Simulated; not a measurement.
# Ionisation potential and electron affinity of AlN (honeycomb bilayer)

How far do hybrids and GW move each band edge of AlN (honeycomb bilayer) on an absolute scale?

Calculated with an electronic-structure code; density functionals and G0W0, plane waves, PAW, Coulomb interaction cut off across the vacuum.

## (1) Starting point

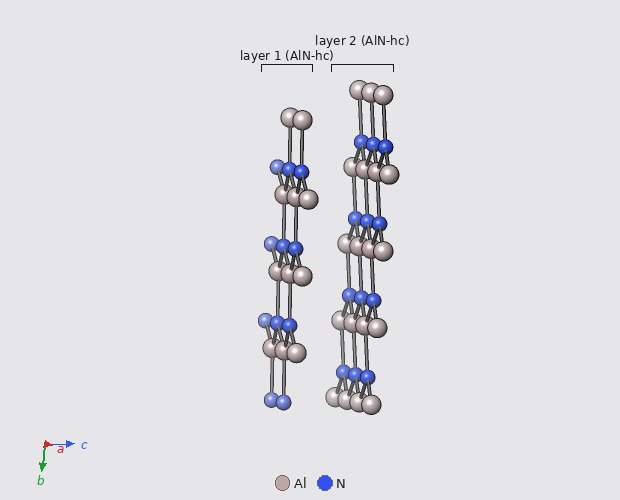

The cell as given, from the side, with the c axis across the page (aluminium light grey, nitrogen blue). 2×3×1 cells are drawn. Some periodic images of atoms are drawn too.

The cell holds 4 atoms: 2 Al and 2 N. Cell: a = 3.133 Å, b = 3.133 Å, c = 28.700 Å, α = 90.0°, β = 90.0°, γ = 120.0°. Regions: layer 1 (AlN-hc), 2 atoms (1 Al and 1 N); layer 2 (AlN-hc), 2 atoms (1 Al and 1 N). Vacuum lies along c.

The structure was relaxed with PBE-D3(BJ). The runs that relaxed it are not among those shown. The Coulomb interaction is cut off across the vacuum.

## (2) PBE, 9×9×1 mesh

Levels along a band path, at the cheap level, show where the edges lie and whether the meshes to come will hold them.

This step: DFT, PBE, plane waves, PAW; PAW set soft_1.

input.yaml

```yaml
crystal:
  lattice:
    - [3.1334358413, 0.0, 0.0]
    - [-1.5667179207, 2.7136350397, 0.0]
    - [0.0, 0.0, 28.7]
  atoms:
    - { symbol: Al, position: [0.3333333333, 0.6666666667, 0.4535236437] }
    - { symbol: "N", position: [0.6666666667, 0.3333333333, 0.4522957328] }
    - { symbol: Al, position: [0.6666666667, 0.3333333333, 0.5449630807] }
    - { symbol: "N", position: [0.0, 0.0, 0.5477042672] }
  periodic: [true, true, false]
kpoints:
  mp_grid: { grid: [9, 9, 1] }
  band_path:
    path:
      - [0, 0, 0]
      - [0.5, 0, 0]
      - [0.3333333333333, 0.3333333333333, 0]
      - [0, 0, 0]
    npoints: 10
hamiltonian:
  xc: pbe
  pseudopotentials: { kind: paw, paw: { folder: soft_1 } }
scf:
  occupations: { method: fermi_dirac, width: 0.02 }
  n_extra_bands: 5
output:
  eigenvalues: true
  write_density: true
  write_potential: true
  elf: true
  volumetric_format: npy
```

Run with:

```
$ dft run input.yaml --threads 4 --pin off --max-ram 17510MiB --backend cpu --events-out ev --progress --plain --runs-dir out
```

Numbers of over 12 decimals in the logs are rounded to 6 here.

Log:

```text
scf.n_extra_bands = 5 over 8 filled bands (N_el = 16.0): the run solves 13 bands
Engine: dft, aarch64-unknown-linux-gnu
Pseudopotentials: kind: paw
Pseudopotential: Al, paw, valence charge 3, recommended cutoff 420 eV (normal), soft_1/Al.paw
Pseudopotential: N, paw, valence charge 5, recommended cutoff 420 eV (normal), soft_1/N.paw
Functional definition: PBE
  parameter kappa = 0.804
  parameter beta = 0.066725
  exchange = pbe_x(kappa = kappa, mu = beta*pi^2/3)
  correlation = pbe_c(beta = beta)
Crystal: 4 atoms, lattice volume = 244.036 Å³
Basis set: ecut = 420 eV, 4727 PW (Γ)
Bands: 13, of which v1, the nominal top of the filled ones, is band 8 counted from 1 (7 counted from 0)
Symmetry: 6 space group operations
Space group: P3m1 (ITA 156), of the structure as read, at distance tolerance 6.2e-5 Å
k-points: 12 of 81 (time reversal used)
Non-local potential: Al, projectors of the file, l = 0: 2, l = 1: 2, l = 2: 1
Non-local potential: N, projectors of the file, l = 0: 2, l = 1: 2, l = 2: 1
PAW form: soft (Blöchl's): semilocal exchange-correlation on the pseudo side does not see the compensation charge
PAW one-centre angular grid: Al, 110 points (default); XC on 64 Gauss nodes
PAW one-centre angular grid: N, 110 points (default); XC on 64 Gauss nodes
Initial density: superposition of atomic densities (neutral atoms: chi_scale 0, normalization atom)
Initial wavefunctions: pseudopotential atomic-orbital guess
Functional: x = pbe(κ = 0.804, μ = 0.219515), c = pbe(β = 0.066725)
SCF iter   1: F=—  HF=-1853.142205 eV  |F-HF|=—  |Δ(HF+E_count)|=         —  Δρ=8.18e-2  dr2=2.16e1  ethr=3.10e-3  ⟨swp⟩=12.4  Hψ=1672  notcnv=0
preconditioner: auto → none  [insulator: Δε(μ)=5.202 eV  Ē_g=14.147 eV  σ=0.020 eV  W_gap=1.00  n_scr=14 (ndim 8)  ℏωp=9.5 eV  f_vac=0.719  D(μ)=0.00/eV (n_scr^D=0)  ε∞_Penn≈1.5]
SCF iter   2: F=—  HF=-1848.051117 eV  |F-HF|=—  |Δ(HF+E_count)|=    5.09e0  Δρ=5.31e-2  dr2=5.38e0  ethr=3.10e-3  ⟨swp⟩=5.9  Hψ=682  notcnv=0  defer=12
SCF iter   3: F=—  HF=-1846.706156 eV  |F-HF|=—  |Δ(HF+E_count)|=    1.34e0  Δρ=1.30e-2  dr2=5.07e-1  ethr=3.10e-3  ⟨swp⟩=4.2  Hψ=487  notcnv=0  defer=12
SCF iter   4: F=—  HF=-1846.717031 eV  |F-HF|=—  |Δ(HF+E_count)|=   1.09e-2  Δρ=8.38e-3  dr2=6.67e-1  ethr=3.10e-3  ⟨swp⟩=4.7  Hψ=418  notcnv=0  defer=12
SCF iter   5: F=—  HF=-1846.620390 eV  |F-HF|=—  |Δ(HF+E_count)|=   9.66e-2  Δρ=2.43e-3  dr2=1.14e-1  ethr=3.10e-3  ⟨swp⟩=2.1  Hψ=289  notcnv=0  defer=12
SCF iter   6: F=—  HF=-1846.601084 eV  |F-HF|=—  |Δ(HF+E_count)|=   1.93e-2  Δρ=1.00e-3  dr2=1.75e-2  ethr=7.14e-4  ⟨swp⟩=3.9  Hψ=304  notcnv=0  defer=12
SCF iter   7: F=—  HF=-1846.598512 eV  |F-HF|=—  |Δ(HF+E_count)|=   2.57e-3  Δρ=4.16e-4  dr2=1.37e-3  ethr=1.09e-4  ⟨swp⟩=4.0  Hψ=418  notcnv=0  defer=12
SCF iter   8: F=—  HF=-1846.598255 eV  |F-HF|=—  |Δ(HF+E_count)|=   2.57e-4  Δρ=1.73e-4  dr2=2.42e-4  ethr=8.58e-6  ⟨swp⟩=3.2  Hψ=308  notcnv=0  defer=12
SCF iter   9: F=—  HF=-1846.598209 eV  |F-HF|=—  |Δ(HF+E_count)|=   4.66e-5  Δρ=3.89e-5  dr2=5.49e-6  ethr=1.51e-6  ⟨swp⟩=2.7  Hψ=252  notcnv=0  defer=12
SCF iter  10: F=—  HF=-1846.598214 eV  |F-HF|=—  |Δ(HF+E_count)|=   5.35e-6  Δρ=1.07e-5  dr2=1.30e-7  ethr=3.43e-8  ⟨swp⟩=2.6  Hψ=283  notcnv=0  defer=12
SCF iter  11: F=-1846.598214 eV  HF=-1846.598214 eV  |F-HF|=2.13e-8  |Δ(HF+E_count)|=   8.32e-8  Δρ=3.51e-6  dr2=3.19e-8  ethr=6.25e-10  ⟨swp⟩=13.9  Hψ=1210  notcnv=0
SCF 1 converged in 11 iterations: F = -1846.598214 eV  dr2 = 3.19e-8
[...]
NSCF: frozen V_eff on 31 k-points
WARN: The output density's exchange-correlation potential varies sharply where the density is thin. Do not read a vacuum level from v_tot or v_xc, or from such a field of the output density. On a cell that repeats whose density bears no net charge and no dipole along the vacuum's axis use v_es (v_loc + v_h of the components); under efield.dipole_correction with no amplitude use v_es + v_field, which holds any externa [...]
SCF converged after 11 iterations
Free energy (F): -1846.598214 eV
Harris-Foulkes:  -1846.598214 eV  (|F-HF|=2.13e-8)
Internal energy: -1846.598214 eV  (E = F + TS)
E sigma→0 (E₀):  -1846.598214 eV
Fermi energy:    -3.998282 eV
--- Per-component energies (eV) ---
  E_band       = -166.769398
  E_kinetic    = 307.756211
  E_local      = -15529.551223  (includes V_loc(G=0)·N_el)
  E_nonlocal   = 90.103318
  E_hartree    = 7611.764498
  E_xc         = -195.575351
  E_vxc        = -210.431414  (∫ρ·V_xc dr)
  E_paw        = -1195.720373  (= ΣΔE_a)
  E_vpaw       = -48.177731  (= ΣTr[D̂ρ^β])
  E_aug_tail   = 0.001742  (compensation charges beyond the density's cutoff)
  E_ewald      = 7064.622965
  E_smearing   = -0.000000  (= −TS)
  E_closure    = -0.000000  (closes the sum)
  Σ components = -1846.598214   (vs F -1846.598214, Δ=0.00e0)
--- Band table (eV; the first three rows and the last of 12) ---
  k-point 0: bands = [... 4 lower, -6.7531, -6.4758, -5.9961, -5.9961, -2.6946, -0.9546 (-0.9574°), -0.2196, 0.3667, ... 1 higher]
  k-point 1: bands = [... 4 lower, -6.8578, -6.6672, -6.1877, -6.0873, -2.2065 (-2.2065°), -0.7133 (-0.7156°), 0.0368, 0.6025, ... 1 higher]
  k-point 2: bands = [... 4 lower, -7.7167, -7.1060, -6.3058, -5.8699, -1.2987 (-1.2987°), -0.1951 (-0.1955°), 0.6375, 1.0303, ... 1 higher]
  k-point 11: bands = [... 4 lower, -9.2715, -8.8077, -6.2681, -5.3487, -0.6420, 1.4498, 1.7829, 2.7757, ... 1 higher]
  ° read free of the cell's end (the report's vacuum.weakly_bound_levels)
```

Elapsed: 3.3 s, on 4 threads of Arm Neoverse V1, shared host; peak memory 0.42 GiB; 12 s of CPU time.

In the SCF lines HF is the Harris–Foulkes energy and dr2 the Hartree energy of the density residual, in eV; the loop may stop once dr2 is under the threshold and the program's other checks hold. Hψ counts applications of the Hamiltonian.

This step gave:

```
filled bands                    : 8
gap                             : 2.641 eV
valence top at                  : k = (0.267, 0.267, 0.000)
conduction bottom at            : Γ
least direct gap                : 3.302 eV
cell height                     : 28.70 Å
thickness between outer atoms   : 2.738 Å
ionisation potential (top face) : 5.808 eV
electron affinity (top face)    : 3.168 eV
```

The gap is indirect, with the least direct gap 0.66 eV higher.

Planar mean of the electrostatic potential energy against height above the sheet's middle:

| height above the sheet's middle (Å) | planar mean of the electrostatic potential energy (eV) |
| --- | --- |
| -8 | -0.473 |
| -6 | -0.473 |
| -4 | -0.505 |
| -2 | -8.17 |
| 0 | -2.71 |
| 2 | -6.95 |
| 4 | 0.448 |
| 6 | 0.473 |
| 8 | 0.473 |

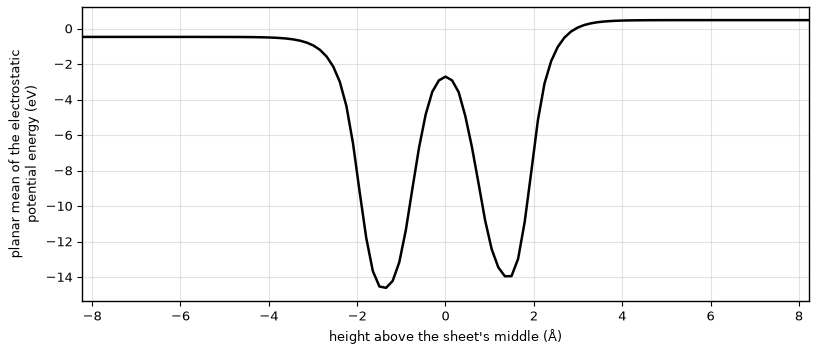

Planar mean of the electrostatic potential energy against height above the sheet's middle.

## (3) HSE06, 6×6×1 mesh

HSE06 mixes in a quarter of exact exchange at short range. Exchange couples all pairs of k points, which makes a full band path dear, so levels are read on the mesh and at chosen points.

This step: DFT, HSE06, plane waves, PAW; PAW set soft_1.

input.yaml

```yaml
crystal:
  lattice:
    - [3.1334358413, 0.0, 0.0]
    - [-1.5667179207, 2.7136350397, 0.0]
    - [0.0, 0.0, 28.7]
  atoms:
    - { symbol: Al, position: [0.3333333333, 0.6666666667, 0.4535236437] }
    - { symbol: "N", position: [0.6666666667, 0.3333333333, 0.4522957328] }
    - { symbol: Al, position: [0.6666666667, 0.3333333333, 0.5449630807] }
    - { symbol: "N", position: [0.0, 0.0, 0.5477042672] }
  periodic: [true, true, false]
kpoints:
  mp_grid: { grid: [6, 6, 1] }
  band_path:
    path:
      - [0.0, 0.0, 0.0]
      - [0.5, 0.0, 0.0]
      - [0.3333333333, 0.3333333333, 0.0]
      - [0.2666666667, 0.2666666667, 0.0]
    npoints: 1
hamiltonian:
  xc: hse06
  pseudopotentials: { kind: paw, paw: { folder: soft_1 } }
scf:
  occupations: { method: fixed }
  n_extra_bands: 5
output:
  eigenvalues: true
```

Log:

```text
[...]
davidson cushion auto → on  (no smearing: the cushion is to keep the highest requested band from converging to the state above it; pin scf.eigensolver.cushion to override)
Crystal: 4 atoms, lattice volume = 244.036 Å³
Basis set: ecut = 420 eV, 4727 PW (Γ)
Bands: 13, of which v1, the nominal top of the filled ones, is band 8 counted from 1 (7 counted from 0)
Symmetry: 6 space group operations
[...]
k-points: 7 of 36 (time reversal used)
[...]
SCF iter   1: F=—  HF=-1853.120270 eV  |F-HF|=—  |Δ(HF+E_count)|=         —  Δρ=8.24e-2  dr2=2.20e1  ethr=1.00e-1  ⟨swp⟩=4.4  Hψ=354  notcnv=0
[...]
SCF iter   7: F=-1846.584528 eV  HF=-1846.584798 eV  |F-HF|=2.70e-4  |Δ(HF+E_count)|=   6.23e-3  Δρ=3.09e-4  dr2=3.67e-4  ethr=1.83e-4  ⟨swp⟩=4.4  Hψ=269  notcnv=0  defer=3
SCF 1 stopped early in 7 iterations: F = -1846.584528 eV  dr2 = 3.67e-4
[...]
NSCF: frozen V_eff on 4 k-points
hybrid SCF converged: 2 outer / 9 inner (+7 warm-up), last move |dexx| = 6.56e-8 eV, tail = 1.55e-7 eV
Stability not checked: this state was not tested for a lower state beside it, because the functional holds exact exchange (a hybrid, or Hartree-Fock), whose exchange loop this test does not read (fock_operator; see scf.lower_state_search)
Free energy (F): -1847.324514 eV
Frozen-core exchange: fock
[...]
Internal energy: -1847.324514 eV  (E = F + TS)
E sigma→0 (E₀):  -1847.324514 eV
Fermi energy:    -6.076202 eV
[...]
--- Band table (eV; the first three rows and the last of 7) ---
  k-point 0: bands = [... 4 lower, -7.6547, -7.2250, -6.8030, -6.8030, -2.3114, -0.7249, -0.0655, 0.5120, ... 1 higher]
  k-point 1: bands = [... 4 lower, -8.0850, -7.8934, -7.0131, -6.7878, -1.4076, -0.1519, 0.4521, 1.0682, ... 1 higher]
  k-point 2: bands = [... 4 lower, -8.4721, -8.3215, -7.3966, -6.2689, -0.1676, 0.2768, 1.3905, 1.9902, ... 1 higher]
  k-point 6: bands = [... 4 lower, -10.3129, -9.8458, -7.0582, -6.0762, -0.1113, 2.1032, 2.4441, 3.2445, ... 1 higher]
  the weakly bound empty levels are not read free of the cell's end (exact_exchange)
```

Wall time 40 s (4 threads); peak memory 1 GiB; 2.6 min of CPU time.

Numbers from this step:

```yaml
gap: 3.744 eV
valence_top_at: k = (0.267, 0.267, 0.000)
conduction_bottom_at: Γ
least_direct_gap: 4.492 eV
cell_height: 28.70 Å
thickness_between_outer_atoms: 2.738 Å
ionisation_potential_top_face: 6.586 eV
electron_affinity_top_face: 2.843 eV
exact_exchange_fraction: 0.25
```

The gap stands +1.10 eV against PBE.

## (4) G0W0@PBE, 153 bands, 6×6×1 mesh

Now the one-shot GW correction: screening in the RPA, then the self-energy of the levels asked for. This step takes PAW set soft_1 files.

This step: G0W0 on PBE, plane waves, PAW; PAW set soft_1.

input.yaml, as its differences from that of step 3:

```diff
@@ -13,11 +13,4 @@
   mp_grid: { grid: [6, 6, 1] }
-  band_path:
-    path:
-      - [0.0, 0.0, 0.0]
-      - [0.5, 0.0, 0.0]
-      - [0.3333333333, 0.3333333333, 0.0]
-      - [0.2666666667, 0.2666666667, 0.0]
-    npoints: 1
 hamiltonian:
-  xc: hse06
+  xc: pbe
   pseudopotentials: { kind: paw, paw: { folder: soft_1 } }
@@ -25,4 +18,7 @@
   occupations: { method: fixed }
-  n_extra_bands: 5
-output:
-  eigenvalues: true
+gw:
+  n_empty_bands: 145
+  ecut_chi: 41
+  qp_bands: [v2, c2]
+  qp_kpoints: band_edges
+  screening: { model: contour_deformation }
```

Log:

```text
[...]
Crystal: 4 atoms, lattice volume = 244.036 Å³
Basis set: ecut = 420 eV, 4727 PW (Γ)
Bands: 12, of which v1, the nominal top of the filled ones, is band 8 counted from 1 (7 counted from 0)
Symmetry: 6 space group operations
[...]
k-points: 7 of 36 (time reversal used)
[...]
1    10     -0.4563    -4.2258    -2.0131    -7.1007  0.8498     0.4170     0.4055  root
[...]
6     7     -6.2670   -19.6152     3.1330   -15.7219  0.7668    -7.0375    -7.0272  root
     6     8     -5.3472   -19.5987     3.1838   -15.7024  0.7604    -6.0695    -6.0597  root
     6     9     -0.6412    -5.5650    -3.4525   -10.1597  0.8075     0.5219     0.5010  root
     6    10      1.4506    -5.1728    -3.5861    -9.9545  0.8020     2.6758     2.6463  root
[key lines of the parts left out:]
SCF converged after 11 iterations
Free energy (F): -1846.596737 eV
Fermi energy:    -5.347201 eV
```

Wall time 19 s (4 threads); peak memory 1 GiB; 73 s of CPU time.

This step gave:

```
bands summed                                 : 153
plane waves in the screening matrix          : 155
G0W0 gap on the mesh                         : 4.252 eV
k of the valence top                         : 0.3333, 0.3333, 0
k of the conduction bottom                   : 0, 0, 0
starting gap on the mesh                     : 2.653 eV
least direct G0W0 gap on the computed points : 4.815 eV
```

The gap on the mesh goes from 2.65 eV to 4.25 eV, a correction of +1.60 eV. Between the two edge states, bare exchange in place of the xc potential would open the gap by 7.39 eV, and correlation takes back 5.79 eV.

## (5) G0W0@PBE, 367 bands, 6×6×1 mesh

Another rung: the empty bands reach about as high as the screening cutoff, so the two stay in balance.

input.yaml, as its differences from that of step 4:

```diff
@@ -18,5 +18,6 @@
   occupations: { method: fixed }
+  convergence: { dr2_threshold: 1.0e-10 }
 gw:
-  n_empty_bands: 145
-  ecut_chi: 41
+  n_empty_bands: 359
+  ecut_chi: 75.0
   qp_bands: [v2, c2]
```

Log:

```text
[...]
Crystal: 4 atoms, lattice volume = 244.036 Å³
Basis set: ecut = 420 eV, 4727 PW (Γ)
Bands: 12, of which v1, the nominal top of the filled ones, is band 8 counted from 1 (7 counted from 0)
Symmetry: 6 space group operations
[...]
k-points: 7 of 36 (time reversal used)
[...]
1    10     -0.4563    -4.2258    -2.0979    -7.1006  0.8476     0.3294     0.3207  root
[...]
6     7     -6.2670   -19.6152     2.8695   -15.7219  0.7606    -7.3097    -7.2907  root
     6     8     -5.3471   -19.5987     2.9290   -15.7024  0.7535    -6.3329    -6.3144  root
     6     9     -0.6411    -5.5649    -3.6214   -10.1597  0.8054     0.3468     0.3322  root
     6    10      1.4507    -5.1728    -3.7559    -9.9545  0.8001     2.4981     2.4764  root
[key lines of the parts left out:]
SCF converged after 15 iterations
Free energy (F): -1846.596737 eV
Fermi energy:    -5.347145 eV
```

The job ended after 1.7 min (4 threads; peak memory 2.7 GiB).

This step gave:

| Item | Value |
| --- | --- |
| bands summed | 367 |
| plane waves in the screening matrix | 353 |
| G0W0 gap on the mesh | 4.481 eV |
| k of the valence top | 0.3333, 0.3333, 0 |
| k of the conduction bottom | 0, 0, 0 |
| starting gap on the mesh | 2.653 eV |
| least direct G0W0 gap on the computed points | 5.073 eV |

Against the run with 6×6×1 mesh, 145 empty bands, screening to 41 eV, PAW set soft_1 files, the gap moves by +0.23 eV.

## (6) Edges on one scale

Energies in eV below the vacuum level of the top face. Times are wall times on 4 threads of Arm Neoverse V1, shared host, good to a factor of about two.

| level | mesh | ionisation potential | electron affinity | difference | time |
| --- | --- | --- | --- | --- | --- |
| PBE | 9×9×1 | 5.81 | 3.17 | 2.64 | 3.3 s |
| HSE06 | 6×6×1 | 6.59 | 2.84 | 3.74 | 40 s |
| G0W0@PBE, 153 bands | 6×6×1 | 6.53 | 2.28 | 4.25 | 19 s |
| G0W0@PBE, 367 bands | 6×6×1 | 6.79 | 2.31 | 4.48 | 1.7 min |

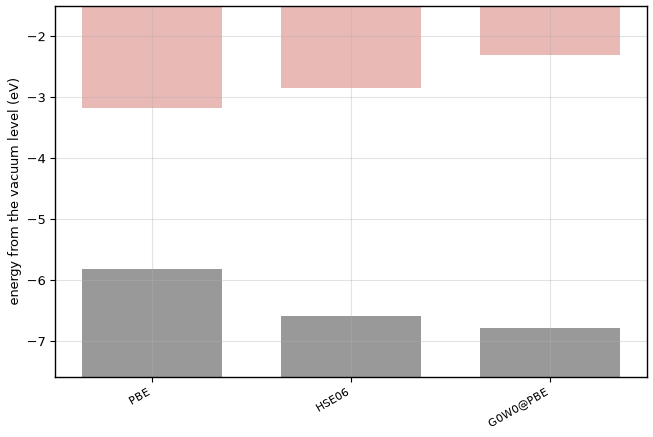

Valence (lower) and conduction (upper) bands against the vacuum level.

## (7) Summary of results

```yaml
pbe: IP 5.81 eV, EA 3.17 eV
hse06: IP 6.59 eV, EA 2.84 eV
g0w0_pbe_367_bands_short_of_the_band_limit: IP 6.79 eV, EA 2.31 eV
estimated_g0w0_limit: IP 6.97 eV, EA 2.33 eV
known_limits: not at the basis limit; coarse mesh for a sheet
```

From 153 to 367 bands the ionisation potential grows by +0.25 eV while the gap changes by +0.23 eV. A line in one over the bands estimates limits of 6.97 eV and 2.33 eV. The sheet has a dipole: the vacuum levels of its two faces differ (by 0.95 eV in one of the runs), so the bottom face's values shift. Absolute G0W0 levels, the valence edge above all, usually converge more slowly with bands than the gap, and all values hold for this one mesh. The mesh in the plane is coarse for a sheet; gap and any exciton binding can still move on denser ones.

[Paths, hosts, dates, memory and timing lines, banners, echoed tables and standing remarks are left out of the program output.]

[Logs are printed without paths, hosts, clocks, repeated set-up lines and the standing remarks that a program may print on its own settings, such as how far it seeks lower states.]

[Runs of the session that timed out or met a known fault of the program may be left out.]

[Cells called generated may have been cut or substituted from an entry of the Crystallography Open Database or the Materials Project.]

[Hosts, paths, dates, database ids (printed as entryN), source tags and the programs' standing remarks are cut or masked in the printed files.]
